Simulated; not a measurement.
**Converging the field response of a CaTiO3 (001), CaO faces film**

Aim: a convergence study of the equivalent conductor thickness of a CaTiO3 (001), CaO faces film, with the cost of each setting.

Calculated with an electronic-structure code; plane-wave DFT, PBE, built-in PAW, in the first sound run; inputs show where later runs differ.

**1. Starting point**

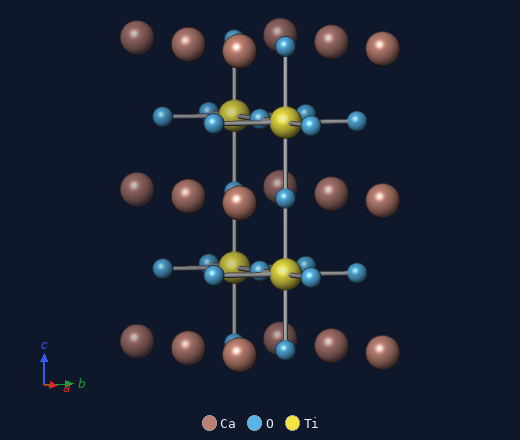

The cell as given, from the side, with the c axis up (calcium pink, oxygen blue, titanium yellow). 2×1×1 cells are drawn. Some periodic images of atoms are drawn too.

The cell holds 12 atoms: 3 Ca, 7 O and 2 Ti. Its edges and angles: a = 3.830 Å, b = 3.830 Å, c = 25.660 Å, α = 90.0°, β = 90.0°, γ = 90.0°. It derives from CaTiO3 (perovskite CaTiO3). Vacuum lies along c.

**2. Single point, setting first choice**

The first choice: the default cutoff of 420 eV, a 8×8×1 mesh, 18 Å of vacuum, 0.1 V/Å and a tight threshold. Each later run changes one input against this one; other functionals and files bring their own cutoffs.

Input file input.yaml:

```yaml
crystal:
  lattice:
    - [3.83, 0.0, 0.0]
    - [0.0, 3.83, 0.0]
    - [0.0, 0.0, 25.66]
  atoms:
    - { symbol: Ca, position: [0.0, 0.0, 0.3507404521] }
    - { symbol: O, position: [0.5, 0.5, 0.3507404521] }
    - { symbol: Ti, position: [0.5, 0.5, 0.425370226] }
    - { symbol: O, position: [0.0, 0.5, 0.425370226] }
    - { symbol: O, position: [0.5, 0.0, 0.425370226] }
    - { symbol: Ca, position: [0.0, 0.0, 0.5] }
    - { symbol: O, position: [0.5, 0.5, 0.5] }
    - { symbol: Ti, position: [0.5, 0.5, 0.574629774] }
    - { symbol: O, position: [0.0, 0.5, 0.574629774] }
    - { symbol: O, position: [0.5, 0.0, 0.574629774] }
    - { symbol: Ca, position: [0.0, 0.0, 0.6492595479] }
    - { symbol: O, position: [0.5, 0.5, 0.6492595479] }
kpoints:
  mp_grid: { grid: [8, 8, 1] }
hamiltonian:
  xc: pbe
scf:
  occupations: { method: fixed }
  convergence: { dr2_threshold: 1.0e-10 }
efield:
  axis: 3
  dipole_correction: true
  ramp_position: 0.97
  ramp_width: 0.06
  amplitude: 0.1
output:
  write_potential: true
  write_density: true
  volumetric_format: npy
```

Command:

```
$ dft run input.yaml --threads 4 --pin off --max-ram 6144MiB --backend cpu --events-out ev --progress --plain --runs-dir out
```

Numbers of over 12 decimals in the logs are rounded to 6 here.

The log of the run:

```text
Engine: dft, x86_64-unknown-linux-gnu
Pseudopotentials: kind: paw
Pseudopotential: Ca, paw, valence charge 10, recommended cutoff 420 eV (normal), Ca.paw
Pseudopotential: O, paw, valence charge 6, recommended cutoff 420 eV (normal), O.paw
Pseudopotential: Ti, paw, valence charge 12, recommended cutoff 420 eV (normal), Ti.paw
Functional definition: PBE
  parameter kappa = 0.804
  parameter beta = 0.066725
  exchange = pbe_x(kappa = kappa, mu = beta*pi^2/3)
  correlation = pbe_c(beta = beta)
Crystal: 12 atoms, lattice volume = 376.404 Å³
Basis set: ecut = 420 eV, 7341 PW (Γ)
Bands: 60, of which v1, the nominal top of the filled ones, is band 48 counted from 1 (47 counted from 0)
Symmetry: 8 space group operations
k-points: 15 of 64
Non-local potential: Ca, projectors of the file, l = 0: 3, l = 1: 2, l = 2: 2
Non-local potential: O, projectors of the file, l = 0: 2, l = 1: 2, l = 2: 1
Non-local potential: Ti, projectors of the file, l = 0: 3, l = 1: 2, l = 2: 3, l = 3: 1
PAW form: soft (Blöchl's): semilocal exchange-correlation on the pseudo side does not see the compensation charge
PAW one-centre angular grid: Ca, 110 points (default); XC on 64 Gauss nodes
PAW one-centre angular grid: O, 110 points (default); XC on 64 Gauss nodes
PAW one-centre angular grid: Ti, 590 points (default); XC on 64 Gauss nodes
Initial density: superposition of atomic densities (neutral atoms: chi_scale 0, normalization atom, screened)
Initial wavefunctions: pseudopotential atomic-orbital guess
Functional: x = pbe(κ = 0.804, μ = 0.219515), c = pbe(β = 0.066725)
SCF iter   1: F=—  HF=-14455.660403 eV  |F-HF|=—  |Δ(HF+E_count)|=         —  Δρ=1.17e-1  dr2=5.89e1  ethr=3.10e-3  p=0.089 e·Å  D=4.29e-2 V/Å  ΔV_dip=-1.10 eV  dr2_dipole=1.75e-3  V_vac-E_F(+/−)=13.19/11.95 eV  ⟨swp⟩=5.3  Hψ=3287  notcnv=0  defer=125
efield: sawtooth ramp at fractional position 0.9700 (set: `efield.ramp_position`, or a place that a band, a saddle search or an elastic batch's reference lends), width 0.0600; the density the first Hamiltonian is built on has a dipole p = 0.089 e·Å; the dipole correction subtracts the counter field D = 4.29e-2 V/Å, which shifts the + side's vacuum level by -1.10 eV against the − side's; the planar-averaged density in the ramp window peaks in size at 7.2e-7 e/Å³
preconditioner: auto → Resta (q_TF=auto, 2.173 Å⁻¹)  ε∞=2.0  [insulator: Δε(μ)=5.507 eV  Ē_g=16.269 eV  n_scr=60 (ndim 8)  ℏωp=16.5 eV  f_vac=0.542  ε∞_Penn≈2.0  vacuum switching on, ρ_ref=1.9e-2 e/Å³]
SCF iter   2: F=—  HF=-14443.895578 eV  |F-HF|=—  |Δ(HF+E_count)|=    1.18e1  Δρ=9.44e-2  dr2=3.20e1  ethr=3.10e-3  p=0.064 e·Å  D=3.09e-2 V/Å  ΔV_dip=-0.79 eV  dr2_dipole=9.62e-3  V_vac-E_F(+/−)=5.64/4.10 eV  ⟨swp⟩=4.3  Hψ=2327  notcnv=0  defer=117  κ⁻¹=1.0e0(r=1)
SCF iter   3: F=—  HF=-14439.982717 eV  |F-HF|=—  |Δ(HF+E_count)|=    3.91e0  Δρ=2.72e-2  dr2=3.80e0  ethr=3.10e-3  p=0.095 e·Å  D=4.58e-2 V/Å  ΔV_dip=-1.18 eV  dr2_dipole=4.18e-3  V_vac-E_F(+/−)=4.83/3.66 eV  ⟨swp⟩=4.3  Hψ=2120  notcnv=0  defer=131  κ⁻¹=3.6e-2(r=2)
SCF iter   4: F=—  HF=-14439.211262 eV  |F-HF|=—  |Δ(HF+E_count)|=   7.71e-1  Δρ=1.22e-2  dr2=5.56e-1  ethr=3.10e-3  p=0.074 e·Å  D=3.54e-2 V/Å  ΔV_dip=-0.91 eV  dr2_dipole=3.01e-5  V_vac-E_F(+/−)=4.55/3.12 eV  ⟨swp⟩=2.8  Hψ=1390  notcnv=0  defer=134  κ⁻¹=2.5e-3(r=3)
SCF iter   5: F=—  HF=-14439.135332 eV  |F-HF|=—  |Δ(HF+E_count)|=   7.59e-2  Δρ=5.61e-3  dr2=1.15e-1  ethr=5.79e-4  p=0.073 e·Å  D=3.50e-2 V/Å  ΔV_dip=-0.90 eV  dr2_dipole=1.43e-5  V_vac-E_F(+/−)=3.88/2.44 eV  ⟨swp⟩=3.5  Hψ=1342  notcnv=0  defer=147  κ⁻¹=1.8e-3(r=4)
SCF iter   6: F=—  HF=-14439.129380 eV  |F-HF|=—  |Δ(HF+E_count)|=   5.95e-3  Δρ=2.57e-3  dr2=2.97e-2  ethr=1.19e-4  p=0.071 e·Å  D=3.42e-2 V/Å  ΔV_dip=-0.88 eV  dr2_dipole=4.20e-5  V_vac-E_F(+/−)=3.75/2.28 eV  ⟨swp⟩=3.3  Hψ=1257  notcnv=0  defer=145  κ⁻¹=3.1e-5(r=5)
SCF iter   7: F=—  HF=-14439.126566 eV  |F-HF|=—  |Δ(HF+E_count)|=   2.81e-3  Δρ=8.11e-4  dr2=3.89e-3  ethr=3.09e-5  p=0.074 e·Å  D=3.57e-2 V/Å  ΔV_dip=-0.92 eV  dr2_dipole=1.79e-6  V_vac-E_F(+/−)=3.66/2.24 eV  ⟨swp⟩=4.0  Hψ=1743  notcnv=0  defer=143  κ⁻¹=3.1e-6(r=6)
SCF iter   8: F=—  HF=-14439.126299 eV  |F-HF|=—  |Δ(HF+E_count)|=   2.67e-4  Δρ=3.63e-4  dr2=5.52e-4  ethr=4.05e-6  p=0.074 e·Å  D=3.58e-2 V/Å  ΔV_dip=-0.92 eV  dr2_dipole=2.27e-6  V_vac-E_F(+/−)=3.70/2.28 eV  ⟨swp⟩=2.5  Hψ=1120  notcnv=0  defer=150  κ⁻¹=1.3e-6(r=7)
SCF iter   9: F=—  HF=-14439.126252 eV  |F-HF|=—  |Δ(HF+E_count)|=   4.70e-5  Δρ=7.89e-5  dr2=5.46e-5  ethr=5.75e-7  p=0.074 e·Å  D=3.56e-2 V/Å  ΔV_dip=-0.91 eV  dr2_dipole=6.62e-8  V_vac-E_F(+/−)=3.70/2.27 eV  ⟨swp⟩=2.3  Hψ=1482  notcnv=0  defer=150  κ⁻¹=9.1e-8(r=8)
SCF iter  10: F=—  HF=-14439.126252 eV  |F-HF|=—  |Δ(HF+E_count)|=   2.96e-7  Δρ=7.90e-5  dr2=3.20e-5  ethr=5.68e-8  p=0.074 e·Å  D=3.56e-2 V/Å  ΔV_dip=-0.91 eV  dr2_dipole=4.32e-8  V_vac-E_F(+/−)=3.69/2.26 eV  ⟨swp⟩=2.0  Hψ=1138  notcnv=0  defer=132  κ⁻¹=1.4e-7(r=8)
SCF iter  11: F=—  HF=-14439.126243 eV  |F-HF|=—  |Δ(HF+E_count)|=   8.64e-6  Δρ=1.25e-5  dr2=6.29e-7  ethr=3.34e-8  p=0.074 e·Å  D=3.56e-2 V/Å  ΔV_dip=-0.91 eV  dr2_dipole=8.04e-9  V_vac-E_F(+/−)=3.69/2.27 eV  ⟨swp⟩=2.0  Hψ=1123  notcnv=0  defer=123  κ⁻¹=5.2e-7(r=8)
SCF iter  12: F=—  HF=-14439.125788 eV  |F-HF|=—  |Δ(HF+E_count)|=   4.55e-4  Δρ=5.47e-6  dr2=9.98e-8  ethr=6.55e-10  p=0.074 e·Å  D=3.56e-2 V/Å  ΔV_dip=-0.91 eV  dr2_dipole=8.54e-9  V_vac-E_F(+/−)=3.69/2.27 eV  ⟨swp⟩=2.0  Hψ=1306  notcnv=0  defer=120  κ⁻¹=4.6e-7(r=8)
SCF iter  13: F=—  HF=-14439.125788 eV  |F-HF|=—  |Δ(HF+E_count)|=   5.43e-8  Δρ=2.47e-6  dr2=1.35e-8  ethr=1.04e-10  p=0.074 e·Å  D=3.56e-2 V/Å  ΔV_dip=-0.91 eV  dr2_dipole=2.59e-10  V_vac-E_F(+/−)=3.69/2.27 eV  ⟨swp⟩=2.0  Hψ=1155  notcnv=0  defer=120  κ⁻¹=2.0e-7(r=8)
SCF iter  14: F=—  HF=-14439.125788 eV  |F-HF|=—  |Δ(HF+E_count)|=   1.57e-8  Δρ=1.12e-6  dr2=3.20e-9  ethr=1.40e-11  p=0.074 e·Å  D=3.56e-2 V/Å  ΔV_dip=-0.91 eV  dr2_dipole=3.07e-13  V_vac-E_F(+/−)=3.69/2.27 eV  ⟨swp⟩=2.0  Hψ=1333  notcnv=0  defer=120  κ⁻¹=1.1e-7(r=8)
SCF iter  15: F=—  HF=-14439.125788 eV  |F-HF|=—  |Δ(HF+E_count)|=   2.40e-9  Δρ=4.42e-7  dr2=4.56e-10  ethr=3.33e-12  p=0.074 e·Å  D=3.56e-2 V/Å  ΔV_dip=-0.91 eV  dr2_dipole=2.50e-12  V_vac-E_F(+/−)=3.69/2.27 eV  ⟨swp⟩=2.0  Hψ=1173  notcnv=0  defer=120  κ⁻¹=4.7e-7(r=8)
SCF iter  16: F=-14439.125788 eV  HF=-14439.125788 eV  |F-HF|=2.55e-11  |Δ(HF+E_count)|=  3.58e-10  Δρ=2.04e-7  dr2=9.17e-11  ethr=1.00e-12  p=0.074 e·Å  D=3.56e-2 V/Å  ΔV_dip=-0.91 eV  dr2_dipole=1.48e-12  V_vac-E_F(+/−)=3.69/2.27 eV  ⟨swp⟩=33.6  Hψ=5173  notcnv=0
SCF 1 converged in 16 iterations: F = -14439.125788 eV  dr2 = 9.17e-11
  greatest PAW one-centre occupation: 0.999 electrons in one spin orbital (limit 2), on the Ti atom at site 2 (counted from 0), in its partial waves of l = 0
WARN: The output density's exchange-correlation potential varies sharply where the density is thin. Do not read a vacuum level from v_tot or v_xc, or from such a field of the output density. On a cell that repeats whose density bears no net charge and no dipole along the vacuum's axis use v_es (v_loc + v_h of the components); under efield.dipole_correction with no amplitude use v_es + v_field, which holds any externa [...]
SCF converged after 16 iterations
Stability not checked: this state was not tested for a lower state beside it, because the mixer in use, unlike msr1, does not test its closes by its own steps (another_mixer; see scf.mixing.algorithm and scf.lower_state_search)
Free energy (F): -14439.125788 eV
Harris-Foulkes:  -14439.125788 eV  (|F-HF|=2.55e-11)
Internal energy: -14439.125788 eV  (E = F + TS)
E sigma→0 (E₀):  -14439.125788 eV
Fermi energy:    1.675835 eV
Dipole field:    D = 0.035622 V/Å  (p = 0.074098 e·Å, saw-weighted, corrected)
Work function:   not extracted (applied field tilts the vacuum); planar V_es + V_field profile in the machine report
Levels:          The Fermi level and band energies are counted from a zero that moves with the ramp; work functions are not
--- Per-component energies (eV) ---
  E_band       = -1395.687351
  E_kinetic    = 2610.170506
  E_local      = -107551.373949  (includes V_loc(G=0)·N_el)
  E_nonlocal   = 529.053626
  E_hartree    = 52609.597919
  E_xc         = -1130.834623
  E_vxc        = -1426.647421  (∫ρ·V_xc dr)
  E_paw        = -5770.726147  (= ΣΔE_a)
  E_vpaw       = -776.099032  (= ΣTr[D̂ρ^β])
  E_aug_tail   = 0.017448  (compensation charges beyond the density's cutoff)
  E_efield     = -0.006090  (sawtooth field / dipole correction)
  E_vefield    = -0.004770  (∫n·V_field dr)
  E_ewald      = 44264.975523
  E_smearing   = -0.000000  (= −TS)
  E_closure    = 0.000000  (closes the sum)
  Σ components = -14439.125788   (vs F -14439.125788, Δ=0.00e0)
--- Band table (eV; the first three rows and the last of 15) ---
  k-point 0: bands = [... 44 lower, 1.0516, 1.0516, 1.2689, 1.2689, 3.3472, 3.7529, 3.7717, 3.8912, ... 8 higher]
  k-point 1: bands = [... 44 lower, 0.7806, 0.8893, 1.0693, 1.1823, 3.4758, 3.8631, 4.1326, 4.2269, ... 8 higher]
  k-point 2: bands = [... 44 lower, 0.6422, 1.0574, 1.0700, 1.1330, 3.8666, 4.2333, 4.4547, 4.8778, ... 8 higher]
  k-point 14: bands = [... 44 lower, 1.4433, 1.4433, 1.5992, 1.6758, 5.8716, 5.8716, 5.9993, 5.9993, ... 8 higher]
```

Wall time 12 s (4 threads of Intel Xeon Platinum 8488C (Sapphire Rapids), shared host); peak memory 1 GiB.

In the SCF lines HF is the Harris–Foulkes energy and dr2 the Hartree energy of the density residual, in eV; the loop may stop once dr2 is under the threshold and the program's other checks hold. Hψ counts applications of the Hamiltonian.

Numbers from this step:

```
gap on the k-mesh                       : 1.671 eV
dipole along the normal                 : 0.07410 e·Å
equivalent conductor thickness p/(ε₀AE) : 9.141 Å
```

Running mean over 3.83 Å of the planar mean, with the applied field; the ramp of the sawtooth is left out. Table of electron's electrostatic potential energy less the highest filled level by z:

| z (Å) | electron's electrostatic potential energy less the highest filled level (eV) |
| --- | --- |
| 3 | 2.49 |
| 4 | 2.59 |
| 5 | 2.67 |
| 6 | 2.65 |
| 7 | 1.07 |
| 8 | -1.03 |
| 9 | -3.14 |
| 10 | -5.10 |
| 11 | -5.03 |
| 12 | -4.98 |
| 13 | -4.96 |
| 14 | -4.95 |
| 15 | -5.00 |
| 16 | -4.83 |
| 17 | -1.83 |
| 18 | -0.486 |
| 19 | 2.38 |
| 20 | 3.22 |
| 21 | 3.37 |
| 22 | 3.47 |

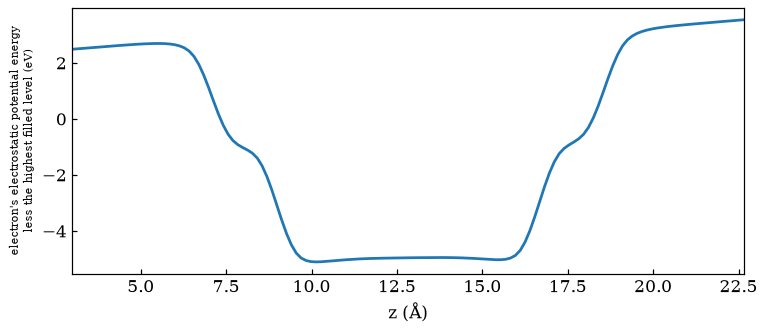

Electron's electrostatic potential energy less the highest filled level against z.

The dipole corresponds to a conductor 9.141 Å thick.

**3. Run, box 25.7 Å**

Edit input.yaml of step 2 so:

```diff
@@ -31,2 +31,4 @@
   amplitude: 0.1
+basis:
+  ecutwfc: "250 eV"
 output:
```

The log of the run:

```text
Warning: basis.ecutwfc = 250 eV is below the records' recommended 420 eV, and the density's cutoff is lower with it unless basis.ecutrho_ratio is high enough to keep the records' density cutoff: compare with a run at a higher cutoff
[...]
k-point 0: bands = [... 44 lower, 0.9971, 0.9971, 1.1701, 1.1701, 3.2849, 3.7019, 3.7678, 3.9115, ... 8 higher]
  k-point 1: bands = [... 44 lower, 0.7291, 0.8318, 1.0286, 1.1242, 3.4201, 3.8214, 4.1145, 4.2165, ... 8 higher]
  k-point 2: bands = [... 44 lower, 0.5675, 0.9964, 1.0186, 1.0892, 3.8157, 4.1923, 4.4433, 4.8186, ... 8 higher]
  k-point 14: bands = [... 44 lower, 1.3831, 1.3831, 1.4746, 1.5797, 5.8259, 5.8259, 5.9924, 5.9924, ... 8 higher]
[key lines of the parts left out:]
SCF converged after 16 iterations
Free energy (F): -14424.665009 eV
Fermi energy:    1.579708 eV
Dipole field:    D = 0.035686 V/Å  (p = 0.074232 e·Å, saw-weighted, corrected)
```

Elapsed: 4.9 s, on 4 threads; peak memory 0.64 GiB.

The dipole corresponds to a conductor 9.157 Å thick, +0.18 % from the first choice, at 0.44 times its CPU time.

**4. Single point, box 25.7 Å**

Edit input.yaml of step 3 so:

```diff
@@ -32,3 +32,3 @@
 basis:
-  ecutwfc: "250 eV"
+  ecutwfc: "330 eV"
 output:
```

The log of the run:

```text
[...]
Crystal: 12 atoms, lattice volume = 376.404 Å³
Basis set: ecut = 330 eV, 5105 PW (Γ)
Bands: 60, of which v1, the nominal top of the filled ones, is band 48 counted from 1 (47 counted from 0)
Symmetry: 8 space group operations
k-points: 15 of 64
[...]
k-point 0: bands = [... 44 lower, 1.0544, 1.0544, 1.2693, 1.2693, 3.3335, 3.7424, 3.7578, 3.8765, ... 8 higher]
  k-point 1: bands = [... 44 lower, 0.7812, 0.8923, 1.0702, 1.1852, 3.4623, 3.8523, 4.1165, 4.2106, ... 8 higher]
  k-point 2: bands = [... 44 lower, 0.6396, 1.0586, 1.0689, 1.1340, 3.8539, 4.2225, 4.4387, 4.8588, ... 8 higher]
  k-point 14: bands = [... 44 lower, 1.4514, 1.4514, 1.6093, 1.6883, 5.8586, 5.8586, 5.9883, 5.9883, ... 8 higher]
[key lines of the parts left out:]
SCF converged after 16 iterations
Free energy (F): -14437.775049 eV
Fermi energy:    1.688323 eV
Dipole field:    D = 0.035670 V/Å  (p = 0.074198 e·Å, saw-weighted, corrected)
```

The job ended after 6.8 s (4 threads; peak memory 0.8 GiB; 26 s of CPU time).

The dipole corresponds to a conductor 9.153 Å thick, +0.13 % from the first choice, at 0.62 times its CPU time.

**5. Single point, box 25.7 Å (run 2)**

Edit input.yaml of step 4 so:

```diff
@@ -32,3 +32,3 @@
 basis:
-  ecutwfc: "330 eV"
+  ecutwfc: "600 eV"
 output:
```

The log of the run:

```text
[...]
Crystal: 12 atoms, lattice volume = 376.404 Å³
Basis set: ecut = 600 eV, 12607 PW (Γ)
Bands: 60, of which v1, the nominal top of the filled ones, is band 48 counted from 1 (47 counted from 0)
Symmetry: 8 space group operations
k-points: 15 of 64
[...]
k-point 0: bands = [... 44 lower, 1.0519, 1.0519, 1.2691, 1.2691, 3.3435, 3.7500, 3.7716, 3.8910, ... 8 higher]
  k-point 1: bands = [... 44 lower, 0.7806, 0.8896, 1.0691, 1.1825, 3.4722, 3.8604, 4.1324, 4.2267, ... 8 higher]
  k-point 2: bands = [... 44 lower, 0.6423, 1.0575, 1.0700, 1.1330, 3.8632, 4.2309, 4.4546, 4.8776, ... 8 higher]
  k-point 14: bands = [... 44 lower, 1.4434, 1.4434, 1.5993, 1.6760, 5.8715, 5.8715, 5.9991, 5.9991, ... 8 higher]
[key lines of the parts left out:]
SCF converged after 16 iterations
Free energy (F): -14439.169707 eV
Fermi energy:    1.675973 eV
Dipole field:    D = 0.035631 V/Å  (p = 0.074117 e·Å, saw-weighted, corrected)
```

Run time: 18 s. Hardware: 4 threads; peak memory 1.5 GiB.

The dipole corresponds to a conductor 9.143 Å thick, +0.03 % from the first choice, at 1.6 times its CPU time.

**6. Run, box 25.7 Å (run 2)**

Edit input.yaml of step 5 so:

```diff
@@ -19,3 +19,3 @@
 kpoints:
-  mp_grid: { grid: [8, 8, 1] }
+  mp_grid: { grid: [1, 1, 1] }
 hamiltonian:
@@ -31,4 +31,2 @@
   amplitude: 0.1
-basis:
-  ecutwfc: "600 eV"
 output:
```

The log of the run:

```text
[...]
Crystal: 12 atoms, lattice volume = 376.404 Å³
Basis set: ecut = 420 eV, 7341 PW (Γ)
Bands: 60, of which v1, the nominal top of the filled ones, is band 48 counted from 1 (47 counted from 0)
Symmetry: 8 space group operations
k-points: 1
[...]
Internal energy: -14418.749469 eV  (E = F + TS)
E sigma→0 (E₀):  -14418.749469 eV
Fermi energy:    2.048560 eV
Dipole field:    D = 0.044071 V/Å  (p = 0.091673 e·Å, saw-weighted, corrected)
Work function:   not extracted (applied field tilts the vacuum); planar V_es + V_field profile in the machine report
[...]
--- Band table (eV) ---
  k-point 0: bands = [... 44 lower, 1.9352, 1.9352, 2.0486, 2.0486, 2.3896, 2.4535, 3.0806, 3.1473, ... 8 higher]
[key lines of the parts left out:]
SCF converged after 22 iterations
Free energy (F): -14418.749469 eV
```

It took 1.8 s on 4 threads; peak memory 0.47 GiB.

The dipole corresponds to a conductor 11.309 Å thick, +23.72 % from the first choice, at 0.13 times its CPU time.

**7. Run, box 25.7 Å (run 3)**

Edit input.yaml of step 6 so:

```diff
@@ -19,3 +19,3 @@
 kpoints:
-  mp_grid: { grid: [1, 1, 1] }
+  mp_grid: { grid: [2, 2, 1] }
 hamiltonian:
```

The log of the run:

```text
[...]
Crystal: 12 atoms, lattice volume = 376.404 Å³
Basis set: ecut = 420 eV, 7341 PW (Γ)
Bands: 60, of which v1, the nominal top of the filled ones, is band 48 counted from 1 (47 counted from 0)
Symmetry: 8 space group operations
k-points: 3 of 4
[...]
Work function:   not extracted (applied field tilts the vacuum); planar V_es + V_field profile in the machine report
[...]
--- Band table (eV) ---
  k-point 0: bands = [... 44 lower, 1.1372, 1.1372, 1.3281, 1.3281, 3.3239, 3.6515, 3.7102, 3.7637, ... 8 higher]
  k-point 1: bands = [... 44 lower, 0.6335, 0.9392, 0.9606, 1.4437, 4.4310, 4.9927, 5.2377, 5.3552, ... 8 higher]
  k-point 2: bands = [... 44 lower, 1.4403, 1.4403, 1.6983, 1.7717, 5.8041, 5.8041, 5.9349, 5.9349, ... 8 higher]
[key lines of the parts left out:]
SCF converged after 17 iterations
Free energy (F): -14438.335694 eV
Fermi energy:    1.771721 eV
Dipole field:    D = 0.036781 V/Å  (p = 0.076509 e·Å, saw-weighted, corrected)
```

Wall time 1.9 s (4 threads); peak memory 0.69 GiB; 6.4 s of CPU time.

The dipole corresponds to a conductor 9.438 Å thick, +3.25 % from the first choice, at 0.15 times its CPU time.

**8. Single point, box 25.7 Å (run 3)**

Edit input.yaml of step 7 so:

```diff
@@ -19,3 +19,3 @@
 kpoints:
-  mp_grid: { grid: [2, 2, 1] }
+  mp_grid: { grid: [4, 4, 1] }
 hamiltonian:
```

The log of the run:

```text
[...]
Crystal: 12 atoms, lattice volume = 376.404 Å³
Basis set: ecut = 420 eV, 7341 PW (Γ)
Bands: 60, of which v1, the nominal top of the filled ones, is band 48 counted from 1 (47 counted from 0)
Symmetry: 8 space group operations
k-points: 6 of 16
[...]
k-point 0: bands = [... 44 lower, 1.0582, 1.0582, 1.2743, 1.2743, 3.3468, 3.7523, 3.7669, 3.8859, ... 8 higher]
  k-point 1: bands = [... 44 lower, 0.6466, 1.0614, 1.0730, 1.1347, 3.8662, 4.2325, 4.4503, 4.8741, ... 8 higher]
  k-point 2: bands = [... 44 lower, 0.6562, 0.9432, 0.9704, 1.4428, 4.5527, 5.0185, 5.2846, 5.4783, ... 8 higher]
  k-point 5: bands = [... 44 lower, 1.4466, 1.4466, 1.6065, 1.6829, 5.8702, 5.8702, 5.9978, 5.9978, ... 8 higher]
[key lines of the parts left out:]
SCF converged after 17 iterations
Free energy (F): -14439.105153 eV
Fermi energy:    1.682909 eV
Dipole field:    D = 0.035626 V/Å  (p = 0.074107 e·Å, saw-weighted, corrected)
```

Wall time 4.6 s (4 threads); peak memory 0.78 GiB; 17 s of CPU time.

The dipole corresponds to a conductor 9.142 Å thick, +0.01 % from the first choice, at 0.39 times its CPU time.

(Part 1 of 3 ends here.)

[Logs are printed without paths, hosts, clocks, repeated set-up lines and the standing remarks that a program may print on its own settings, such as how far it seeks lower states.]

[Hosts, paths, dates, database ids (printed as entryN), source tags and the programs' standing remarks are cut or masked in the printed files.]

[Maps of the electrostatic potential energy from the program leave out the sawtooth potential of an applied field or a dipole correction, so their vacuum need not be flat; planar profiles and work functions include it.]
